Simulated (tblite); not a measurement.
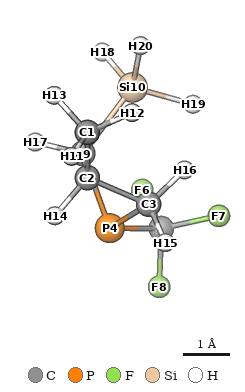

This is the input geometry for a relaxation of C$_{5}$H$_{10}$F$_{3}$PSi. A ball-and-stick model, seen from a free direction.

Theory: GFN2-xTB geometry optimisation, gas phase in tblite 0.8.0.

```xyz
20

C    -2.4633    0.0981   -0.0618
C    -1.2234   -0.6576   -0.3547
C    -0.3078   -0.9727    0.8205
P     1.0140   -1.2867   -0.4624
C     2.7091   -0.8664    0.1398
F     3.3248    0.0986   -0.6285
F     2.6188   -0.5200    1.4602
F     3.4840   -2.0122   -0.0012
C    -0.0625    0.1220   -0.9350
Si    0.2965    1.7473   -0.1126
H    -3.3167   -0.6391   -0.0587
H    -2.4881    0.5987    0.9199
H    -2.7167    0.8294   -0.8524
H    -1.3925   -1.5911   -0.9310
H    -0.5501   -1.8610    1.4059
H     0.0164   -0.0865    1.4326
H    -0.1841    0.2867   -2.0265
H     0.9190    2.6294   -1.1290
H     1.2272    1.6516    1.0095
H    -0.9098    2.4422    0.3623
```

Question: Predict the outcome.

Answer: The largest move after the best rigid fit is that of H15, 2.03 Å. Largest moves by element: H 2.03 Å, F 1.38 Å, C 1.17 Å, Si 0.72 Å, P 0.48 Å. Some distances before and after: C9–Si10 1.857 → 1.916 Å, P4–C5 1.847 → 1.898 Å, C5–F8 1.390 → 1.345 Å, C1–H11 1.128 → 1.089 Å. Among the angles between lasting bonds that change: C3–P4–C5 112.8° → 97.6°, C5–P4–C9 116.6° → 101.6°, C3–C2–C9 86.6° → 97.2°. Among other motions, torsion angles change about C2–C9 by about 50°, P4–C9 by about 45°, C2–C3 by about 45°. Over 140 geometry steps the energy falls by 1.312 eV.

History of the run:

```json
{"step": "0", "E − E(0), eV": "0.0000"}
{"step": "1", "E − E(0), eV": "-0.3904"}
{"step": "2", "E − E(0), eV": "-0.5713"}
{"step": "3", "E − E(0), eV": "-0.6714"}
{"step": "4", "E − E(0), eV": "-0.7141"}
{"step": "5", "E − E(0), eV": "-0.7314"}
{"step": "6", "E − E(0), eV": "-0.7502"}
{"step": "7", "E − E(0), eV": "-0.7676"}
{"step": "8", "E − E(0), eV": "-0.7862"}
{"step": "9", "E − E(0), eV": "-0.8049"}
{"step": "10", "E − E(0), eV": "-0.8240"}
{"step": "17", "E − E(0), eV": "-0.9303"}
{"step": "24", "E − E(0), eV": "-1.0162"}
{"step": "31", "E − E(0), eV": "-1.0806"}
{"step": "37", "E − E(0), eV": "-1.1231"}
{"step": "44", "E − E(0), eV": "-1.1946"}
{"step": "51", "E − E(0), eV": "-1.2322"}
{"step": "58", "E − E(0), eV": "-1.2477"}
{"step": "65", "E − E(0), eV": "-1.2546"}
{"step": "72", "E − E(0), eV": "-1.2628"}
{"step": "78", "E − E(0), eV": "-1.2711"}
{"step": "85", "E − E(0), eV": "-1.2861"}
{"step": "92", "E − E(0), eV": "-1.2963"}
{"step": "99", "E − E(0), eV": "-1.3001"}
{"step": "106", "E − E(0), eV": "-1.3031"}
{"step": "113", "E − E(0), eV": "-1.3072"}
{"step": "119", "E − E(0), eV": "-1.3100"}
{"step": "126", "E − E(0), eV": "-1.3114"}
{"step": "133", "E − E(0), eV": "-1.3120"}
{"step": "140", "E − E(0), eV": "-1.3122"}
```

The structure at the end:

```xyz
20

C    -1.7656    0.1252    0.8280
C    -1.1683   -0.5909   -0.3708
C    -0.3094   -1.8174    0.0077
P     1.1968   -1.1641   -0.8849
C     2.1278   -0.5116    0.6350
F     2.9619    0.4842    0.2953
F     1.3912   -0.0579    1.6623
F     2.8866   -1.5022    1.1360
C    -0.0728    0.1809   -1.1525
Si    0.3437    2.0129   -0.7761
H    -2.4888   -0.5229    1.3205
H    -0.9981    0.3935    1.5476
H    -2.2772    1.0311    0.5109
H    -1.9878   -0.8747   -1.0384
H    -0.6633   -2.7586   -0.4132
H    -0.1657   -1.9467    1.0807
H    -0.3008    0.1505   -2.2252
H     1.5098    2.3422   -1.5940
H     0.6006    2.2562    0.6383
H    -0.8258    2.7810   -1.2103
```

The end point in the same view:

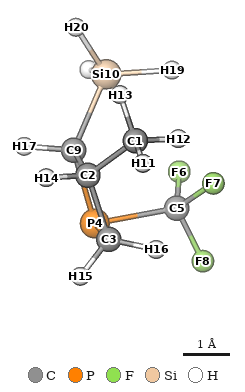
